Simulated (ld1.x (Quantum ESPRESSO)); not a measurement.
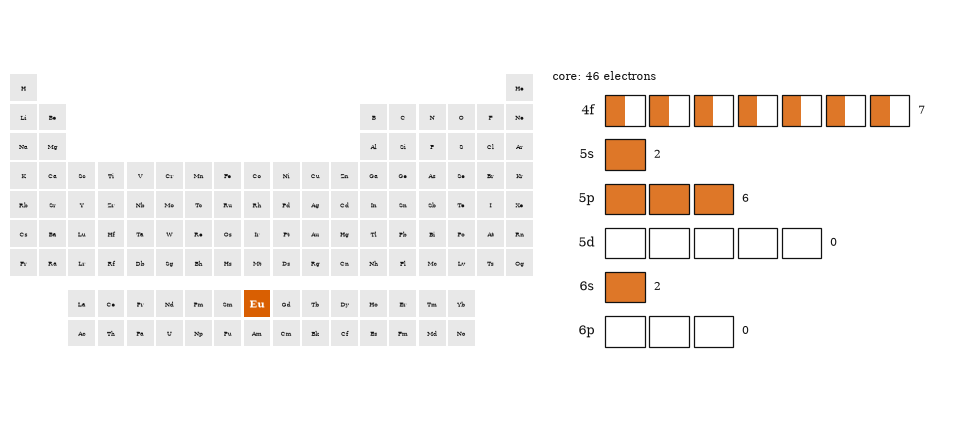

Fig. 1: Left, the place of europium in the periodic table; right, the valence shells of the reference configuration: a box for each of the 2l + 1 orbitals, shaded by the share of the shell that is filled, with the electron count at the right.

**Pseudopotential generation, with input and output: Eu**

System: europium (Eu, Z = 63), core [Kr] 4d10, reference valence 4f7 5s2 5p6 5d0 6s2 6p0, valence charge 17.
Method: ultrasoft potential, PW91, scalar-relativistic, made with ld1.x (Quantum ESPRESSO) 7.5.

**Input file**
```
 &input
   title='Eu', zed=63., rel=1, dft='PW91', iswitch=3,
   config='[Xe] 4f7 5d0 6s2 6p0',
   nld=4, rlderiv=3.05, eminld=-5.0, emaxld=5.0, deld=0.02
 /
 &inputp
   pseudotype=3, tm=.true., lloc=-1, rcloc=1.85,
   nlcc=.false.,
   which_augfun='PSQ', rmatch_augfun_nc=.true.,
   file_pseudopw='Eu.UPF', file_wfcaegen='ae.wfc', file_wfcncgen='nc.wfc', file_beta='beta', file_chi='chi', file_wfcusgen='us.wfc'
 /
8
5S  1  0   2.00   0.00  1.75  2.15  0.0
6S  2  0   2.00   0.00  1.75  2.15  0.0
5P  2  1   6.00   0.00  2.15  2.80  0.0
6P  3  1   0.00   0.00  2.15  2.80  0.0
5D  3  2   0.00   0.00  1.95  2.70  0.0
5D  3  2   0.00   0.70  1.95  2.70  0.0
4F  4  3   7.00   0.00  1.10  1.40  0.0
4F  4  3   0.00   2.35  1.10  1.40  0.0
 &test
   configts(1)='4f7 5s2 5p6 5d0 6s2 6p0'
 /
```

**Input of the test run**
```
 &input
   title='Eu', zed=63., rel=1, dft='PW91', iswitch=2,
   config='[Xe] 4f7 5d0 6s2 6p0'
 /
 &test
   file_pseudo='Eu.UPF', nconf=8,
   configts(1)='4f7 5s2 5p6 5d0 6s2 6p0',
   configts(2)='4f7 5s2 5p6 5d0 6s1 6p0',
   configts(3)='4f7 5s2 5p6 5d0 6s0 6p0',
   configts(4)='4f6 5s2 5p6 5d0 6s0 6p0',
   configts(5)='4f6 5s2 5p6 5d1 6s2 6p0',
   configts(6)='4f7 5s2 5p6 5d0 6s1 6p1',
   configts(7)='4f6 5s2 5p6 5d0 6s2 6p0',
   configts(8)='4f7 5s2 5p6 5d0 6s0 6p2'
 /
```

Hardware: 1 CPU thread, shared host.

Command:
```bash
ld1.x < Eu.in > Eu.out
```

**The program's output**
```
     Program LD1 v.7.5
     --------------------------- All-electron run ----------------------------

     Eu
     scalar relativistic calculation

     atomic number is 63.00
     dft =PW91   lsd =0 sic =0 latt =0  beta=0.20 tr2=1.0E-14
     Exchange-correlation= PW91
                           (   1   4   2   2   0   0   0)
     mesh =1261 r(mesh) = 100.16965 a.u. xmin = -7.00 dx = 0.01250
     1 Ry =  13.60569312 eV, c = 137.03599908

     n l     nl                  e(Ry)          e(Ha)          e(eV)
     1 0     1S 1( 2.00)     -3555.5847     -1777.7923    -48376.1939
     2 0     2S 1( 2.00)      -583.8761      -291.9381     -7944.0394
     2 1     2P 1( 6.00)      -520.2104      -260.1052     -7077.8224
     3 0     3S 1( 2.00)      -128.4810       -64.2405     -1748.0724
     3 1     3P 1( 6.00)      -108.6708       -54.3354     -1478.5414
     4 0     4S 1( 2.00)       -25.5032       -12.7516      -346.9884
     4 1     4P 1( 6.00)       -18.9873        -9.4936      -258.3349
     3 2     3D 1(10.00)       -82.1891       -41.0946     -1118.2401
     5 0     5S 1( 2.00)        -3.2866        -1.6433       -44.7168
     5 1     5P 1( 6.00)        -1.7504        -0.8752       -23.8153
     4 2     4D 1(10.00)        -9.9123        -4.9561      -134.8635
     4 3     4F 1( 7.00)        -0.2038        -0.1019        -2.7726
     5 2     5D 1( 0.00)        -0.1175        -0.0587        -1.5984
     6 0     6S 1( 2.00)        -0.2689        -0.1345        -3.6588
     6 1     6P 1( 0.00)        -0.0902        -0.0451        -1.2267

     final scf error:  9.6E-15 reached in  39 iterations

     Etot =  -21690.690773 Ry,  -10845.345387 Ha, -295116.882289 eV

     Ekin =   23239.700624 Ry,   11619.850312 Ha,  316192.234960 eV
     Encl =  -52869.121074 Ry,  -26434.560537 Ha, -719321.037009 eV
     Eh   =    8425.305226 Ry,    4212.652613 Ha,  114632.117377 eV
     Exc  =    -486.575550 Ry,    -243.287775 Ha,   -6620.197617 eV

     normalization and overlap integrals

     s(1S/1S) =  1.000000  <r> =   0.0223  <r2> =    0.0007  r(max) =   0.0142
     s(2S/2S) =  1.000000  <r> =   0.0951  <r2> =    0.0107  r(max) =   0.0806
     s(2P/2P) =  1.000000  <r> =   0.0839  <r2> =    0.0086  r(max) =   0.0652
     s(3S/3S) =  1.000000  <r> =   0.2496  <r2> =    0.0711  r(max) =   0.2275
     s(3P/3P) =  1.000000  <r> =   0.2480  <r2> =    0.0713  r(max) =   0.2247
     s(4S/4S) =  1.000000  <r> =   0.5660  <r2> =    0.3615  r(max) =   0.5256
     s(4P/4P) =  1.000000  <r> =   0.5994  <r2> =    0.4086  r(max) =   0.5526
     s(3D/3D) =  1.000000  <r> =   0.2259  <r2> =    0.0600  r(max) =   0.1839
     s(5S/5S) =  1.000000  <r> =   1.3805  <r2> =    2.1461  r(max) =   1.2298
     s(5P/5P) =  1.000000  <r> =   1.6303  <r2> =    3.0284  r(max) =   1.4111
     s(4D/4D) =  1.000000  <r> =   0.6541  <r2> =    0.4967  r(max) =   0.5737
     s(4F/4F) =  1.000001  <r> =   0.9774  <r2> =    1.3478  r(max) =   0.5956
     s(5D/5D) =  1.000000  <r> =   3.3698  <r2> =   14.4594  r(max) =   2.1584
     s(6S/6S) =  1.000000  <r> =   4.2576  <r2> =   20.6517  r(max) =   3.6034
     s(6P/6P) =  1.000000  <r> =   6.0742  <r2> =   42.4879  r(max) =   4.9252

     ------------------------ End of All-electron run ------------------------

     --------------------- Generating US pseudopotential ---------------------

      Generating local potential from pseudized AE potential:
      Matching radius rcloc =   1.8500

      Local pseudo, rcloc= 1.835 Estimated cut-off energy=     7.43 Ry
      Wfc-us  5S rcutus= 2.132  Estimated cut-off energy=    12.00 Ry
      Wfc-us  6S rcutus= 2.132  Estimated cut-off energy=    23.89 Ry
      Wfc-us  5P rcutus= 2.806  Estimated cut-off energy=    10.98 Ry
      Wfc-us  6P rcutus= 2.806  Estimated cut-off energy=    20.52 Ry
      Wfc-us  5D rcutus= 2.669  Estimated cut-off energy=    15.79 Ry
      Wfc-us  5D rcutus= 2.669  Estimated cut-off energy=    19.48 Ry
      Wfc-us  4F rcutus= 1.394  Estimated cut-off energy=    81.51 Ry
      Wfc-us  4F rcutus= 1.394  Estimated cut-off energy=   137.81 Ry

     Q pseudized with Bessel functions
     Expected ecutrho=     489.1326 due to l1=  2   l2=  3

     ------------------- End of pseudopotential generation -------------------

     --------------------------- All-electron run ----------------------------

     Eu
     scalar relativistic calculation

     atomic number is 63.00
     dft =PW91   lsd =0 sic =0 latt =0  beta=0.20 tr2=1.0E-14
     Exchange-correlation= PW91
                           (   1   4   2   2   0   0   0)
     mesh =1261 r(mesh) = 100.16965 a.u. xmin = -7.00 dx = 0.01250
     1 Ry =  13.60569312 eV, c = 137.03599908

     n l     nl                  e(Ry)          e(Ha)          e(eV)
     1 0     1S 1( 2.00)     -3555.5847     -1777.7923    -48376.1939
     2 0     2S 1( 2.00)      -583.8761      -291.9381     -7944.0394
     2 1     2P 1( 6.00)      -520.2104      -260.1052     -7077.8224
     3 0     3S 1( 2.00)      -128.4810       -64.2405     -1748.0724
     3 1     3P 1( 6.00)      -108.6708       -54.3354     -1478.5414
     4 0     4S 1( 2.00)       -25.5032       -12.7516      -346.9884
     4 1     4P 1( 6.00)       -18.9873        -9.4936      -258.3349
     3 2     3D 1(10.00)       -82.1891       -41.0946     -1118.2401
     5 0     5S 1( 2.00)        -3.2866        -1.6433       -44.7168
     5 1     5P 1( 6.00)        -1.7504        -0.8752       -23.8153
     4 2     4D 1(10.00)        -9.9123        -4.9561      -134.8635
     4 3     4F 1( 7.00)        -0.2038        -0.1019        -2.7726
     5 2     5D 1( 0.00)        -0.1175        -0.0587        -1.5984
     6 0     6S 1( 2.00)        -0.2689        -0.1345        -3.6588
     6 1     6P 1( 0.00)        -0.0902        -0.0451        -1.2267

     final scf error:  9.6E-15 reached in  39 iterations

     Etot =  -21690.690773 Ry,  -10845.345387 Ha, -295116.882289 eV

     Ekin =   23239.700624 Ry,   11619.850312 Ha,  316192.234960 eV
     Encl =  -52869.121074 Ry,  -26434.560537 Ha, -719321.037009 eV
     Eh   =    8425.305226 Ry,    4212.652613 Ha,  114632.117377 eV
     Exc  =    -486.575550 Ry,    -243.287775 Ha,   -6620.197617 eV

     normalization and overlap integrals

     s(1S/1S) =  1.000000  <r> =   0.0223  <r2> =    0.0007  r(max) =   0.0142
     s(2S/2S) =  1.000000  <r> =   0.0951  <r2> =    0.0107  r(max) =   0.0806
     s(2P/2P) =  1.000000  <r> =   0.0839  <r2> =    0.0086  r(max) =   0.0652
     s(3S/3S) =  1.000000  <r> =   0.2496  <r2> =    0.0711  r(max) =   0.2275
     s(3P/3P) =  1.000000  <r> =   0.2480  <r2> =    0.0713  r(max) =   0.2247
     s(4S/4S) =  1.000000  <r> =   0.5660  <r2> =    0.3615  r(max) =   0.5256
     s(4P/4P) =  1.000000  <r> =   0.5994  <r2> =    0.4086  r(max) =   0.5526
     s(3D/3D) =  1.000000  <r> =   0.2259  <r2> =    0.0600  r(max) =   0.1839
     s(5S/5S) =  1.000000  <r> =   1.3805  <r2> =    2.1461  r(max) =   1.2298
     s(5P/5P) =  1.000000  <r> =   1.6303  <r2> =    3.0284  r(max) =   1.4111
     s(4D/4D) =  1.000000  <r> =   0.6541  <r2> =    0.4967  r(max) =   0.5737
     s(4F/4F) =  1.000001  <r> =   0.9774  <r2> =    1.3478  r(max) =   0.5956
     s(5D/5D) =  1.000000  <r> =   3.3698  <r2> =   14.4594  r(max) =   2.1584
     s(6S/6S) =  1.000000  <r> =   4.2576  <r2> =   20.6517  r(max) =   3.6034
     s(6P/6P) =  1.000000  <r> =   6.0742  <r2> =   42.4879  r(max) =   4.9252

     ------------------------ End of All-electron run ------------------------

     Computing logarithmic derivative in   3.04389
     Message from routine run_pseudo:
     Warning: convergence not achieved
     Computing logarithmic derivative in   3.04389
     Computing the partial wave expansion
     R is outside the sphere for l=    0 j= 0.00
     R is outside the sphere for l=    0 j= 0.00
     R is outside the sphere for l=    1 j= 0.00
     R is outside the sphere for l=    1 j= 0.00
     R is outside the sphere for l=    2 j= 0.00
     R is outside the sphere for l=    2 j= 0.00
     R is outside the sphere for l=    3 j= 0.00
     R is outside the sphere for l=    3 j= 0.00

     ---------------------- Testing the pseudopotential ----------------------

     Eu
     scalar relativistic calculation

     atomic number is 63.00   valence charge is 17.00
     dft =PW91   lsd =0 sic =0 latt =0  beta=0.20 tr2=1.0E-14
     mesh =1261 r(mesh) = 100.16965 xmin = -7.00 dx = 0.01250

     n l     nl             e AE (Ry)        e PS (Ry)    De AE-PS (Ry)
     4 3     4F   1( 7.00)       -0.20379       -0.20374       -0.00005
     1 0     5S   1( 2.00)       -3.28662       -3.28659       -0.00003
     2 1     5P   1( 6.00)       -1.75039       -1.75037       -0.00002
     3 2     5D   1( 0.00)       -0.11748       -0.11747       -0.00001
     2 0     6S   1( 2.00)       -0.26891       -0.26891       -0.00001
     3 1     6P   1( 0.00)       -0.09016       -0.09017        0.00001

     eps = 1.4E-13  iter =201

     Etot =  -21690.690773 Ry,  -10845.345387 Ha, -295116.882289 eV
     Etotps =  -188.457703 Ry,     -94.228851 Ha,   -2564.097669 eV

     Ekin =      56.553438 Ry,      28.276719 Ha,     769.448720 eV
     Encl =    -435.798889 Ry,    -217.899445 Ha,   -5929.345954 eV
     Ehrt =     175.680576 Ry,      87.840288 Ha,    2390.256011 eV
     Ecxc =     -20.661033 Ry,     -10.330517 Ha,    -281.107675 eV
     Epseu=      35.768206 Ry,      17.884103 Ha,     486.651229 eV

     ---------------------- End of pseudopotential test ----------------------
```

**Output of the test run (extracts)**
```
     ---------------------- Testing the pseudopotential ----------------------

     Eu
     scalar relativistic calculation

     atomic number is 63.00   valence charge is 17.00
     dft =PW91   lsd =0 sic =0 latt =0  beta=0.20 tr2=1.0E-14
     mesh =1261 r(mesh) = 100.16965 xmin = -7.00 dx = 0.01250

     n l     nl             e AE (Ry)        e PS (Ry)    De AE-PS (Ry)
     4 3     4F   1( 7.00)       -0.20379       -0.20374       -0.00005
     1 0     5S   1( 2.00)       -3.28662       -3.28659       -0.00003
     2 1     5P   1( 6.00)       -1.75039       -1.75037       -0.00002
     3 2     5D   1( 0.00)       -0.11748       -0.11747       -0.00001
     2 0     6S   1( 2.00)       -0.26891       -0.26891       -0.00001
     3 1     6P   1( 0.00)       -0.09016       -0.09017        0.00001

     eps = 6.8E-12  iter =201

     Etot =  -21690.690773 Ry,  -10845.345387 Ha, -295116.882289 eV
     Etotps =  -188.457700 Ry,     -94.228850 Ha,   -2564.097635 eV

     Ekin =      56.553440 Ry,      28.276720 Ha,     769.448751 eV
     Encl =    -435.798885 Ry,    -217.899443 Ha,   -5929.345897 eV
     Ehrt =     175.680574 Ry,      87.840287 Ha,    2390.255978 eV
     Ecxc =     -20.661033 Ry,     -10.330516 Ha,    -281.107671 eV
     Epseu=      35.768204 Ry,      17.884102 Ha,     486.651204 eV

     ---------------------- End of pseudopotential test ----------------------

     ---------------------- Testing the pseudopotential ----------------------

     Eu
     scalar relativistic calculation

     atomic number is 63.00   valence charge is 17.00
     dft =PW91   lsd =0 sic =0 latt =0  beta=0.20 tr2=1.0E-14
     mesh =1261 r(mesh) = 100.16965 xmin = -7.00 dx = 0.01250

     n l     nl             e AE (Ry)        e PS (Ry)    De AE-PS (Ry)
     4 3     4F   1( 7.00)       -0.65931       -0.66082        0.00150
     1 0     5S   1( 2.00)       -3.74705       -3.74684       -0.00021
     2 1     5P   1( 6.00)       -2.20964       -2.20933       -0.00031
     3 2     5D   1( 0.00)       -0.52702       -0.52706        0.00004
     2 0     6S   1( 1.00)       -0.62821       -0.62817       -0.00004
     3 1     6P   1( 0.00)       -0.39396       -0.39472        0.00077

     eps = 2.1E-13  iter =201

     Etot =  -21690.245842 Ry,  -10845.122921 Ha, -295110.828684 eV
     Etotps =  -188.012630 Ry,     -94.006315 Ha,   -2558.042143 eV
     dEtot_ae =       0.444932 Ry
     dEtot_ps =       0.445070 Ry,   Delta E=      -0.000139 Ry

     Ekin =      56.215410 Ry,      28.107705 Ha,     764.849618 eV
     Encl =    -428.016840 Ry,    -214.008420 Ha,   -5823.465778 eV
     Ehrt =     168.181569 Ry,      84.090785 Ha,    2288.226817 eV
     Ecxc =     -20.379025 Ry,     -10.189512 Ha,    -277.270754 eV
     Epseu=      35.986256 Ry,      17.993128 Ha,     489.617953 eV

     ---------------------- End of pseudopotential test ----------------------

     ---------------------- Testing the pseudopotential ----------------------

     Eu
     scalar relativistic calculation

     atomic number is 63.00   valence charge is 17.00
     dft =PW91   lsd =0 sic =0 latt =0  beta=0.20 tr2=1.0E-14
     mesh =1261 r(mesh) = 100.16965 xmin = -7.00 dx = 0.01250

     n l     nl             e AE (Ry)        e PS (Ry)    De AE-PS (Ry)
     4 3     4F   1( 7.00)       -1.19371       -1.19491        0.00119
     1 0     5S   1( 2.00)       -4.28657       -4.28461       -0.00196
     2 1     5P   1( 6.00)       -2.74443       -2.74262       -0.00181
     3 2     5D   1( 0.00)       -1.00917       -1.00904       -0.00013
     2 0     6S   1( 0.00)       -1.04206       -1.04190       -0.00017
     3 1     6P   1( 0.00)       -0.74128       -0.74540        0.00413

     eps = 1.3E-12  iter =201

     Etot =  -21689.417342 Ry,  -10844.708671 Ha, -295099.556377 eV
     Etotps =  -187.183890 Ry,     -93.591945 Ha,   -2546.766569 eV
     dEtot_ae =       1.273431 Ry
     dEtot_ps =       1.273810 Ry,   Delta E=      -0.000379 Ry

     Ekin =      55.591929 Ry,      27.795964 Ha,     756.366726 eV
     Encl =    -418.913178 Ry,    -209.456589 Ha,   -5699.604146 eV
     Ehrt =     159.886052 Ry,      79.943026 Ha,    2175.360554 eV
     Ecxc =     -20.084384 Ry,     -10.042192 Ha,    -273.261959 eV
     Epseu=      36.335691 Ry,      18.167845 Ha,     494.372256 eV

     ---------------------- End of pseudopotential test ----------------------
```

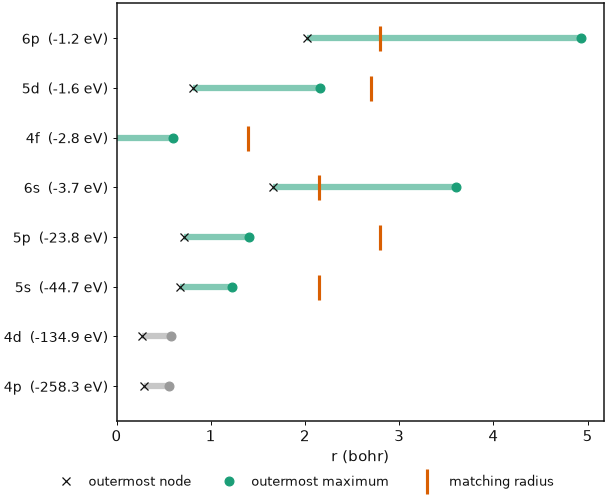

Fig. 2: Outer shells of the all-electron reference atom: each bar runs from the outermost node (or the nucleus) to the outermost maximum of u(r); the tick is the radius chosen for the pseudo-wave. Shells without a tick have no pseudo-wave of their own. Levels, nodes and maxima are from ld1.x, scalar-relativistic.

- Radii against the shells: 5s: 2.15 bohr, outside the maximum; 5p: 2.80 bohr, outside the maximum; 6s: 2.15 bohr, between node and maximum; 4f: 1.40 bohr, outside the maximum; 5d: 2.70 bohr, outside the maximum; 6p: 2.80 bohr, between node and maximum. The s and p channels couldn't be tested for ghost states or cutoffs, since the overlap operator isn't positive definite there.

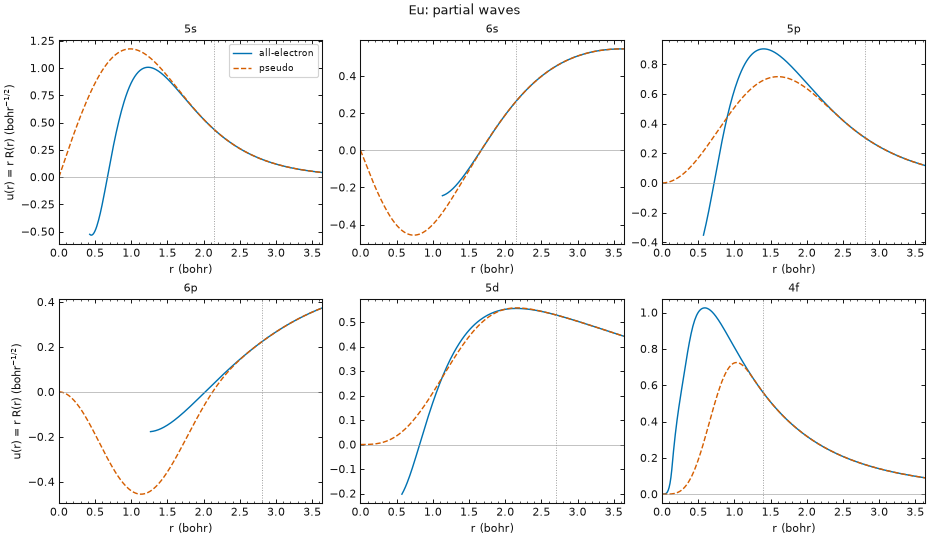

Fig. 3: Partial waves u(r) = r R(r), all-electron (solid) and pseudo (dashed). Dotted lines mark the matching radii. The innermost oscillations of some all-electron curves aren't drawn. Pseudo-waves: 5s has no node; 6s has a node at about 1.7 bohr; 5p has no node; 6p has a node at about 2.1 bohr; 5d has no node; 4f has no node. A node in 6s and 6p is allowed, since a lower shell of the same l is also in the valence.

**Results in brief**

- outcome: generated, but the overlap operator is not positive, so unusable
- configuration tests: test run stopped at test 3 of 7 (negative rho)
- lowest eigenvalue of the overlap operator S in a Bessel basis (separate test): -0.3 (p channel); it is negative, so in a basis up to 400 Ry S is not positive definite
- density cutoff estimated by the generator: 489 Ry
- largest excitation error among the tests solved: -5.2 meV (all-electron minus pseudo) for 4f7 5s2 5p6 5d0 6s0 6p0
- range over which the phases arctan(r u′/u) at the test radius agree within 0.05 rad (a looser test near the poles than one of phase shifts): s: up to about 4.6 Ry; d: up to about 2.6 Ry; f: over the whole range computed; p: not judged
- wall time: 4.4 s

**Remarks**

The s and p channels couldn't be tested for ghost states or cutoffs, since the overlap operator isn't positive definite there. Warnings of the program, in the generation or the tests: convergence not achieved.
